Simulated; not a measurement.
# Relaxation around a Fe interstitial in Si

A Fe interstitial in Si, a crystal with space group Fd3̄m: neutral, in a supercell of 65 atoms whose total spin moment was set to 2 μB. The atoms were relaxed with r²SCAN+U.

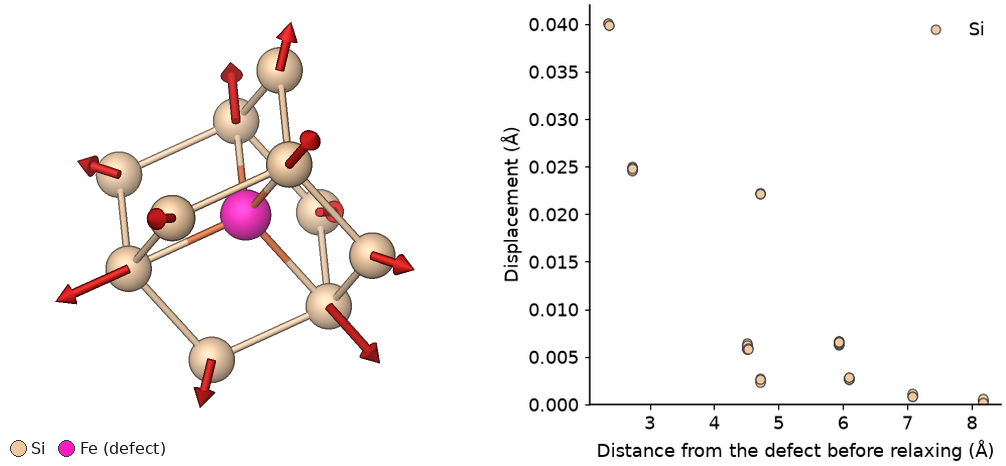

Left: the surroundings of the defect before relaxing, with arrows 37 times as long as the displacements. Right: how far each other atom moves.

The nearest neighbours of the Fe atom are four Si. Their distance from it grows from 2.36 to 2.40 Å on average. The largest displacement of another atom is 0.04 Å; beyond 5.4 Å, half the shortest distance between a defect and its periodic image, no atom moves by more than 0.01 Å.

The run (relaxation of atoms, r2SCAN+U, spin-polarised, FeSi64, 65 atoms, k-mesh 1×1×1, cutoff 500 eV) took 4.8 min on 4 threads of Arm Neoverse V2, shared host.
